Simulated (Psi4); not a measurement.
SiHSClF: molecular dynamics (part 1 of 2)

The run: molecular dynamics of SiHSClF, multiplicity 2, SMILES F[SiH]([S])Cl. Method and program: PBE0/STO-3G, UKS, dispersion D3(BJ) (Psi4 1.11).

The geometry comes from this level: PBE0-D4/def2-TZVP.

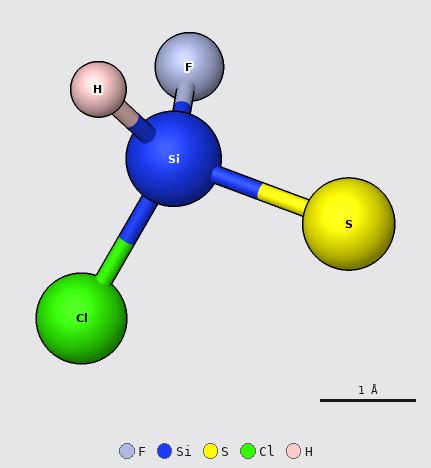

*The starting structure (ball-and-stick view, seen at a tilt).*

Bond lengths as drawn: Cl–Si 2.04 Å, F–Si 1.59 Å, H–Si 1.47 Å and S–Si 2.10 Å.

Input (run.py):
```python
import numpy as np
from ase.calculators.psi4 import Psi4
from ase import Atoms
from ase import units
from ase.md.velocitydistribution import MaxwellBoltzmannDistribution, Stationary
from ase.md.verlet import VelocityVerlet

mol = Atoms(['F', 'Si', 'S', 'Cl', 'H'], positions=[
    [0.063800, -0.754400, 1.465300],
    [0.139200, -0.051800, 0.044900],
    [-0.590500, 1.918200, 0.079800],
    [-1.102000, -1.040800, -1.230100],
    [1.539400, -0.144800, -0.401400],
])
calc = Psi4(atoms=mol, method='pbe0-d3(bj)', basis='STO-3G', memory='1600MB', num_threads=1, charge=0, multiplicity=2, label='clfhssi', reference='uks')
mol.calc = calc

MaxwellBoltzmannDistribution(mol, temperature_K=1000.0, rng=np.random.default_rng(278))
Stationary(mol)
dyn = VelocityVerlet(mol, 0.5 * units.fs)
def show():
    ep, ek = mol.get_potential_energy(), mol.get_kinetic_energy()
    print(f'step {dyn.nsteps:3d}  Epot {ep:14.6f}  Ekin {ek:9.6f}  Etot {ep + ek:14.6f} eV  T {mol.get_temperature():7.1f} K')
dyn.attach(show)
dyn.run(25)
```

Run on 1 thread of Intel Xeon (Granite Rapids), 64 GiB of memory available, shared host.

Run as:
```bash
python run.py
```

The program's output:
```
gradient() will perform analytic gradient computation.

   => Loading Basis Set <=

    Name: STO-3G
    Role: ORBITAL
    Keyword: BASIS

   => PBE0-D3(BJ): Empirical Dispersion <=

        s6 =       1.000000
        s8 =       1.217700
        a1 =       0.414500
        a2 =       4.859300

         ---------------------------------------------------------
                                   SCF
                              UKS Reference
                        1 Threads,   1525 MiB Core
         ---------------------------------------------------------

  ==> Geometry <==

    Molecular point group: c1
    Full point group: C1

    Geometry (in Angstrom), charge = 0, multiplicity = 2:

       Center              X                  Y                   Z               Mass
    ------------   -----------------  -----------------  -----------------  -----------------
         F            0.647622830550    -0.850121046695     1.558766978667    18.998403162730
         SI           0.628447130321    -0.070582348897     0.139891675850    27.976926534650
         S           -0.225319615464     1.763122799316     0.159686954221    31.972071174400
         CL          -0.707089826214    -1.092686169933    -1.095938222376    34.968852682000
         H            2.028363907384    -0.034813932782    -0.307238900368     1.007825032230

  Running in c1 symmetry.

  Rotational constants: A =      0.14034  B =      0.09405  C =      0.06142 [cm^-1]
  Rotational constants: A =   4207.31460  B =   2819.68922  C =   1841.41436 [MHz]
  Nuclear repulsion =  270.299670769315924

  Charge       = 0
  Multiplicity = 2
  Electrons    = 57
  Nalpha       = 29
  Nbeta        = 28

  ==> Algorithm <==

  SCF Algorithm Type is DF.
  DIIS enabled.
  MOM disabled.
  Fractional occupation disabled.
  Guess Type is SAD.
  Energy threshold   = 1.00e-08
  Density threshold  = 1.00e-08
  Integral threshold = 1.00e-12

  ==> Primary Basis <==

  Basis Set: STO-3G
    Blend: STO-3G
    Number of shells: 19
    Number of basis functions: 33
    Number of Cartesian functions: 33
    Spherical Harmonics?: true
    Max angular momentum: 1

  ==> DFT Potential <==

   => LibXC <=

    Version 7.1.2

   => Composite Functional: PBE0-D3BJ2B <=

    PBE0-d3bj2b Hyb-GGA Exchange-Correlation Functional

    Deriv               =              1
    GGA                 =           TRUE
    Meta                =          FALSE

    Exchange Hybrid     =           TRUE
    MP2 Hybrid          =          FALSE

   => Exchange Functionals <=

    0.7500   Perdew, Burke & Ernzerhof

   => Exact (HF) Exchange <=

    0.2500               HF

   => Correlation Functionals <=

    1.0000   Perdew, Burke & Ernzerhof

   => LibXC Density Thresholds  <==

    XC_HYB_GGA_XC_PBEH:  1.00E-15

   => Molecular Quadrature <=

    Radial Scheme          =       TREUTLER
    Pruning Scheme         =           NONE
    Nuclear Scheme         =       TREUTLER

    Blocking Scheme        =         OCTREE
    BS radius alpha        =              1
    Pruning alpha          =              1
    Radial Points          =             75
    Spherical Points       =            302
    Total Points           =         103299
    Total Blocks           =            841
    Max Points             =            255
    Max Functions          =             30
    Weights Tolerance      =       1.00E-15

   => Loading Basis Set <=

    Name: (STO-3G AUX)
    Role: JKFIT
    Keyword: DF_BASIS_SCF

  ==> Integral Setup <==

  DFHelper Memory: AOs need 0.005 GiB; user supplied 1.051 GiB.
  SCF_SUBTYPE=INCORE selected. In-core MEM_DF algorithm will be used.
  Using in-core AOs.

  ==> MemDFJK: Density-Fitted J/K Matrices <==

    J tasked:                   Yes
    K tasked:                   Yes
    wK tasked:                   No
    Memory [MiB]:              1075
    Algorithm:                 Core
    Schwarz Cutoff:           1E-12
    Mask sparsity (%):       8.4481
    Fitting Condition:        1E-10

   => Auxiliary Basis Set <=

  Basis Set: (STO-3G AUX)
    Blend: DEF2-UNIVERSAL-JKFIT
    Number of shells: 145
    Number of basis functions: 479
    Number of Cartesian functions: 578
    Spherical Harmonics?: true
    Max angular momentum: 4

  Cached 100.0% of DFT collocation blocks in 0.067 [GiB].

  Minimum eigenvalue in the overlap matrix is 3.1134608342E-01.
  Reciprocal condition number of the overlap matrix is 1.6871273524E-01.
    Using symmetric orthogonalization.

  ==> Pre-Iterations <==

  SCF Guess: Superposition of Atomic Densities via on-the-fly atomic UHF (no occupation information).

   -------------------------
    Irrep   Nso     Nmo
   -------------------------
     A         33      33
   -------------------------
    Total      33      33
   -------------------------

  ==> Iterations <==

                           Total Energy        Delta E     RMS |[F,P]|

   @DF-UKS iter SAD: -1232.52569837162059   -1.23253e+03   0.00000e+00
   @DF-UKS iter   1: -1233.58281792920411   -1.05712e+00   1.02067e-02 DIIS/ADIIS
   @DF-UKS iter   2: -1233.60350406883595   -2.06861e-02   1.02565e-02 DIIS/ADIIS
   @DF-UKS iter   3: -1233.68596461746938   -8.24605e-02   1.27982e-03 DIIS/ADIIS
   @DF-UKS iter   4: -1233.68760008557388   -1.63547e-03   2.52529e-04 DIIS/ADIIS
   @DF-UKS iter   5: -1233.68767907578695   -7.89902e-05   4.72505e-05 DIIS
   @DF-UKS iter   6: -1233.68769187440671   -1.27986e-05   2.75650e-05 DIIS
   @DF-UKS iter   7: -1233.68770692808107   -1.50537e-05   2.38347e-05 DIIS
   @DF-UKS iter   8: -1233.68773200832425   -2.50802e-05   2.10612e-05 DIIS
   @DF-UKS iter   9: -1233.68778773946860   -5.57311e-05   1.23049e-05 DIIS
   @DF-UKS iter  10: -1233.68781064392260   -2.29045e-05   6.16713e-06 DIIS
   @DF-UKS iter  11: -1233.68781123575332   -5.91831e-07   1.83542e-06 DIIS
   @DF-UKS iter  12: -1233.68781163776407   -4.02011e-07   2.17906e-07 DIIS
   @DF-UKS iter  13: -1233.68781163796189   -1.97815e-10   7.54617e-08 DIIS
   @DF-UKS iter  14: -1233.68781163797621   -1.43245e-11   7.51055e-09 DIIS
  Energy and wave function converged.

  ==> Post-Iterations <==

   Electrons on quadrature grid:
      Nalpha   =   29.0000006411 ; deviation = 6.411e-07
      Nbeta    =   28.0000009155 ; deviation = 9.155e-07
      Ntotal   =   57.0000015565 ; deviation = 1.557e-06

   @Spin Contamination Metric:   1.129801731E-03
   @S^2 Expected:                7.500000000E-01
   @S^2 Observed:                7.511298017E-01
   @S   Expected:                5.000000000E-01
   @S   Observed:                5.000000000E-01

    Orbital Energies [Eh]
    ---------------------

    Alpha Occupied:

       1A   -100.557768     2A    -87.840571     3A    -65.598871
       4A    -24.418003     5A     -9.270256     6A     -7.660762
       7A     -7.019020     8A     -7.006249     9A     -7.006178
      10A     -5.589271    11A     -5.579879    12A     -5.563183
      13A     -5.248851    14A     -3.526555    15A     -3.525829
      16A     -3.523483    17A     -1.115966    18A     -0.775283
      19A     -0.690448    20A     -0.484249    21A     -0.377909
      22A     -0.345982    23A     -0.322700    24A     -0.255604
      25A     -0.251454    26A     -0.240100    27A     -0.225567
      28A     -0.221065    29A     -0.175268

    Alpha Virtual:

      30A      0.154325    31A      0.222968    32A      0.287703
      33A      0.341338

    Beta Occupied:

       1A   -100.557567     2A    -87.834750     3A    -65.599101
       4A    -24.418047     5A     -9.269993     6A     -7.652769
       7A     -7.018325     8A     -7.006062     9A     -7.005960
      10A     -5.575460    11A     -5.564463    12A     -5.559195
      13A     -5.249223    14A     -3.526913    15A     -3.526339
      16A     -3.523852    17A     -1.116096    18A     -0.771615
      19A     -0.650104    20A     -0.474997    21A     -0.372030
      22A     -0.344572    23A     -0.311693    24A     -0.250857
      25A     -0.249662    26A     -0.238665    27A     -0.217160
      28A     -0.155873

    Beta Virtual:

      29A     -0.041944    30A      0.159501    31A      0.230861
      32A      0.291032    33A      0.346265

    Final Occupation by Irrep:
              A
    DOCC [    28 ]
    SOCC [     1 ]
    NA   [    29 ]
    NB   [    28 ]

  @DF-UKS Final Energy: -1233.68781163797621

   => Energetics <=

    Nuclear Repulsion Energy =            270.2996707693159237
    One-Electron Energy =               -2253.7760947532260616
    Two-Electron Energy =                 814.3931445203647854
    DFT Exchange-Correlation Energy =     -64.5999211790382617
    Empirical Dispersion Energy =          -0.0046109953925022
    VV10 Nonlocal Energy =                  0.0000000000000000
    Total Energy =                      -1233.6878116379762105

  UHF NO Occupations:
  HONO-2 :   27  A 1.9998917
  HONO-1 :   28  A 1.9996101
  HONO-0 :   29  A 1.0000000
  LUNO+0 :   30  A 0.0003899
  LUNO+1 :   31  A 0.0001083
  LUNO+2 :   32  A 0.0000582
  LUNO+3 :   33  A 0.0000086

Computation Completed

Properties will be evaluated at   0.000000,   0.000000,   0.000000 [a0]

Properties computed using the SCF density matrix

 Multipole Moments:

 ------------------------------------------------------------------------------------
     Multipole            Electronic (a.u.)      Nuclear  (a.u.)        Total (a.u.)
 ------------------------------------------------------------------------------------

 L = 1.  Multiply by 2.5417464519 to convert [e a0] to [Debye]
 Dipole X            :         -1.1702562            1.9456399            0.7753838
 Dipole Y            :         -1.2912909            1.8145975            0.5233067
 Dipole Z            :          1.1777706           -0.7479747            0.4297959
 Magnitude           :                                                    1.0294631

 ------------------------------------------------------------------------------------

	total time  =          2 seconds =       0.03 minutes

         ------------------------------------------------------------
                                   SCF GRAD
         ------------------------------------------------------------

  ==> Geometry <==

    Molecular point group: c1
    Full point group: C1

    Geometry (in Angstrom), charge = 0, multiplicity = 2:

       Center              X                  Y                   Z               Mass
    ------------   -----------------  -----------------  -----------------  -----------------
         F            0.647622830550    -0.850121046695     1.558766978667    18.998403162730
         SI           0.628447130321    -0.070582348897     0.139891675850    27.976926534650
         S           -0.225319615464     1.763122799316     0.159686954221    31.972071174400
         CL          -0.707089826214    -1.092686169933    -1.095938222376    34.968852682000
         H            2.028363907384    -0.034813932782    -0.307238900368     1.007825032230

  Nuclear repulsion =  270.299670769315924

  ==> Basis Set <==

  Basis Set: STO-3G
    Blend: STO-3G
    Number of shells: 19
    Number of basis functions: 33
    Number of Cartesian functions: 33
    Spherical Harmonics?: true
    Max angular momentum: 1

  ==> DFJKGrad: Density-Fitted SCF Gradients <==

    Gradient:                    1
    J tasked:                  Yes
    K tasked:                  Yes
    wK tasked:                  No
    Integrals threads:           1
    Memory [MiB]:             1144
    Schwarz Cutoff:          1E-12
    Fitting Condition:       1E-10

   => Auxiliary Basis Set <=

  Basis Set: (STO-3G AUX)
    Blend: DEF2-UNIVERSAL-JKFIT
    Number of shells: 145
    Number of basis functions: 479
    Number of Cartesian functions: 578
    Spherical Harmonics?: true
    Max angular momentum: 4

  ==> DFT Potential <==

   => LibXC <=

    Version 7.1.2

   => Composite Functional: PBE0-D3BJ2B <=

    PBE0-d3bj2b Hyb-GGA Exchange-Correlation Functional

    Deriv               =              1
    GGA                 =           TRUE
    Meta                =          FALSE

    Exchange Hybrid     =           TRUE
    MP2 Hybrid          =          FALSE

   => Exchange Functionals <=

    0.7500   Perdew, Burke & Ernzerhof

   => Exact (HF) Exchange <=

    0.2500               HF

   => Correlation Functionals <=

    1.0000   Perdew, Burke & Ernzerhof

   => LibXC Density Thresholds  <==

    XC_HYB_GGA_XC_PBEH:  1.00E-15

   => Molecular Quadrature <=

    Radial Scheme          =       TREUTLER
    Pruning Scheme         =           NONE
    Nuclear Scheme         =       TREUTLER

    Blocking Scheme        =         OCTREE
    BS radius alpha        =              1
    Pruning alpha          =              1
    Radial Points          =             75
    Spherical Points       =            302
    Total Points           =         103299
    Total Blocks           =            841
    Max Points             =            255
    Max Functions          =             30
    Weights Tolerance      =       1.00E-15

  -Total Gradient:
     Atom            X                  Y                   Z
    ------   -----------------  -----------------  -----------------
       1        0.001824440164     0.005719902116    -0.007802319733
       2       -0.027702096513     0.016508934990    -0.003618380881
       3        0.013297300235    -0.040258988814    -0.004025578685
       4        0.003790751920     0.014774374078     0.011090498345
       5        0.008731568859     0.003400315502     0.004089496486

	total time  =          0 seconds =       0.00 minutes
```

Standard output:
```
step   0  Epot  -33570.406790  Ekin  0.515608  Etot  -33569.891182 eV  T   797.8 K
step   1  Epot  -33570.389181  Ekin  0.498061  Etot  -33569.891119 eV  T   770.6 K
step   2  Epot  -33570.371577  Ekin  0.480516  Etot  -33569.891061 eV  T   743.5 K
step   3  Epot  -33570.355002  Ekin  0.463984  Etot  -33569.891017 eV  T   717.9 K
step   4  Epot  -33570.340277  Ekin  0.449283  Etot  -33569.890994 eV  T   695.2 K
step   5  Epot  -33570.327928  Ekin  0.436934  Etot  -33569.890994 eV  T   676.1 K
step   6  Epot  -33570.318127  Ekin  0.427109  Etot  -33569.891019 eV  T   660.9 K
step   7  Epot  -33570.310704  Ekin  0.419642  Etot  -33569.891063 eV  T   649.3 K
step   8  Epot  -33570.305212  Ekin  0.414092  Etot  -33569.891120 eV  T   640.7 K
step   9  Epot  -33570.301041  Ekin  0.409861  Etot  -33569.891180 eV  T   634.2 K
step  10  Epot  -33570.297573  Ekin  0.406339  Etot  -33569.891234 eV  T   628.7 K
step  11  Epot  -33570.294341  Ekin  0.403068  Etot  -33569.891273 eV  T   623.7 K
step  12  Epot  -33570.291170  Ekin  0.399879  Etot  -33569.891291 eV  T   618.7 K
```

Cost: the Psi4 run behind this (5 atoms in its input) needed 66 s of wall time on one thread of Intel Xeon 6975P-C (Granite Rapids). The machine was shared with other jobs.
